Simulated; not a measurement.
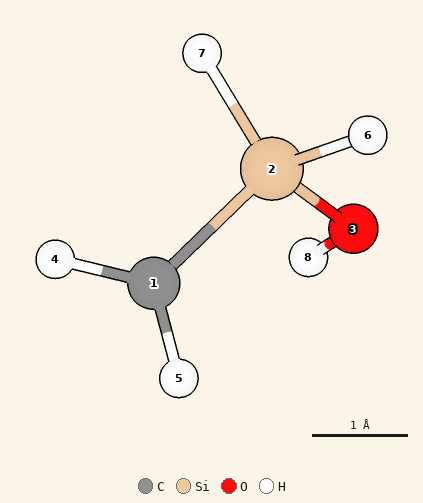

Figure 1. The structure (ball-and-stick view, seen at a tilt; atoms are numbered from 1 in the order of the input). Bond lengths as drawn: C–H 1.08 Å, C–Si 1.86 Å, H–O 0.95 Å, H–Si 1.47 to 1.48 Å and O–Si 1.65 Å.

## Run report: CH5OSi, frequency calculation

System: CH5OSi, multiplicity 2.
Method: HF/6-31G*, UHF.

The geometry was optimised with HF/6-31G*. Figures and captions count atoms from 1; the log counts them from 0 in places.

Log
```
Functional definition: HF
  name "HF"
  exchange = exact_x
  correlation = 0
642 factors; integrals over basis functions are off by at most 4.3e-4 eV
mean field evaluation 1: about -11005.7897 eV, gradient 2.4e1 eV
mean field evaluation 2: about -11005.8326 eV, gradient 2.4e1 eV
mean field evaluation 4: about -11008.3818 eV, gradient 2.3e0 eV
mean field evaluation 8: about -11008.4328 eV, gradient 3.1e-1 eV
mean field -11008.43487554 eV, -404.5525198911 hartree, gradient 2.5e-5 eV, S^2 0.759891; 0 other end points of the search recorded, 0 dependent functions left out
the calculation of the forces begins
reference -11008.43487554 eV, -404.5525198911 hartree; 17, 16 occupied and 42, 43 virtual orbitals, 642 factors
these checks for a lower state are left out or cut short: stability, starts, cluster_reference, orbital_swaps, neighbouring_geometries, increment
642 factors; integrals over basis functions are off by at most 4.3e-4 eV
mean field evaluation 16: about -11008.3762 eV, gradient 2.2e-1 eV
mean field -11008.43474493 eV, -404.5525150911 hartree, gradient 2.3e-6 eV, S^2 0.759897; 0 other end points of the search recorded, 0 dependent functions left out
[... from here on the field's lines of each further geometry are left out, up to the last ...]
the calculation of the forces begins
reference -11008.43486789 eV, -404.5525196098 hartree; 17, 16 occupied and 42, 43 virtual orbitals, 642 factors
these checks for a lower state are left out or cut short: stability, starts, cluster_reference, orbital_swaps, neighbouring_geometries, increment
642 factors; integrals over basis functions are off by at most 4.3e-4 eV
mean field -11008.43486599 eV, -404.5525195399 hartree, gradient 1.7e-6 eV, S^2 0.759890; 0 other end points of the search recorded, 0 dependent functions left out
the calculation of the forces begins
reference -11008.43486599 eV, -404.5525195399 hartree; 17, 16 occupied and 42, 43 virtual orbitals, 642 factors
Total energy: -11008.43487554 eV, -404.5525198911 hartree
Atom 0 at    -0.867809     0.529360    -0.795310 Å, force     0.000040    -0.000139    -0.000417 eV/Å
Atom 1 at     0.659745     0.006104     0.123733 Å, force    -0.000311     0.000296     0.000128 eV/Å
Atom 2 at     0.300067    -0.759622     1.540986 Å, force    -0.000093    -0.000119    -0.000558 eV/Å
Atom 3 at    -1.032756     0.298057    -1.835327 Å, force    -0.000081     0.000258     0.000677 eV/Å
Atom 4 at    -1.650050     1.115350    -0.339166 Å, force     0.000355    -0.000247    -0.000241 eV/Å
Atom 5 at     1.477358     1.165323     0.512123 Å, force     0.000025    -0.000022     0.000003 eV/Å
Atom 6 at     1.440569    -0.871963    -0.772906 Å, force    -0.000009    -0.000005     0.000035 eV/Å
Atom 7 at    -0.234925    -1.539609     1.509865 Å, force     0.000074    -0.000021     0.000373 eV/Å
Dipole moment:    -0.282489    -0.159604    -0.245245 e Å
Vibrations: 97.53 214.88 309.86 543.50 613.60 762.28 787.95 890.76 909.01 962.04 1030.16 1059.84 1549.95 2365.24 2408.35 3294.19 3381.41 4140.83 cm⁻¹, zero-point energy 1.569726 eV
```

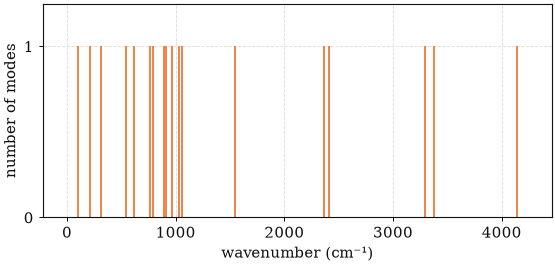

Figure 2. Harmonic vibrational wavenumbers from the force constants; neighbouring modes closer than 18 cm⁻¹ are counted in one stick. 18 modes from 98 to 4141 cm⁻¹, none imaginary.

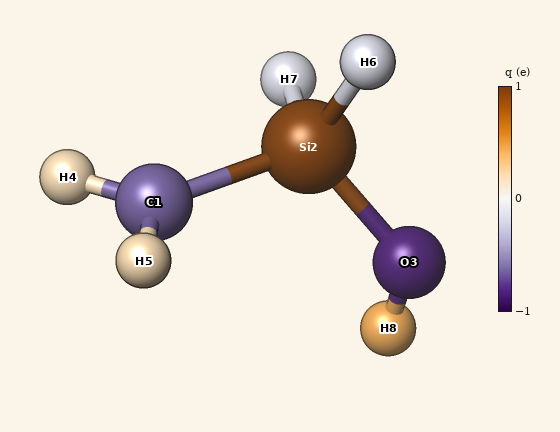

Figure 3. Mulliken charges, as the colour of each atom (ball-and-stick view, seen at a tilt; atoms are numbered from 1 in the order of the input; Mulliken charges depend strongly on the basis). By element: C −0.63, Si +1.00, O −0.86 and H −0.18 to +0.46 e.

This output came from the following input.

Input
```yaml
crystal:
  periodic: [false, false, false]
  atoms:
    - {symbol: C, position_ang: [-0.867809, 0.529360, -0.795310]}
    - {symbol: Si, position_ang: [0.659745, 0.006104, 0.123733]}
    - {symbol: O, position_ang: [0.300067, -0.759622, 1.540986]}
    - {symbol: H, position_ang: [-1.032756, 0.298057, -1.835327]}
    - {symbol: H, position_ang: [-1.650050, 1.115350, -0.339166]}
    - {symbol: H, position_ang: [1.477358, 1.165323, 0.512123]}
    - {symbol: H, position_ang: [1.440569, -0.871963, -0.772906]}
    - {symbol: H, position_ang: [-0.234925, -1.539609, 1.509865]}
basis:
  gaussian:
    orbitals: "6-31G*"
magnetization:
  spin_polarized: true
  initial_magnetization: 1
hamiltonian:
  xc: hf
phonons:
  temperatures: {t_min: 298.15, t_max: 298.15, t_step: 1}
```

Command:
```bash
dft run job.yaml --threads 1 --pin off --max-ram 3480MiB --events-out events.jsonl --progress --plain --runs-dir runs
```

Summary

- outcome: converged
- total energy: −404.552520 hartree
- basis functions: 59
- largest force: 0.001 eV/Å
- ⟨S²⟩: 0.760
- zero-point energy: 0.057686 hartree
- dipole moment: 1.95 D
- wavenumbers, lowest and highest: 98 and 4141 cm⁻¹
- hardware: 1 thread of Arm Neoverse V2, 24 GiB of memory available, shared host
- wall time: 28 s
- peak memory: 0.11 GiB
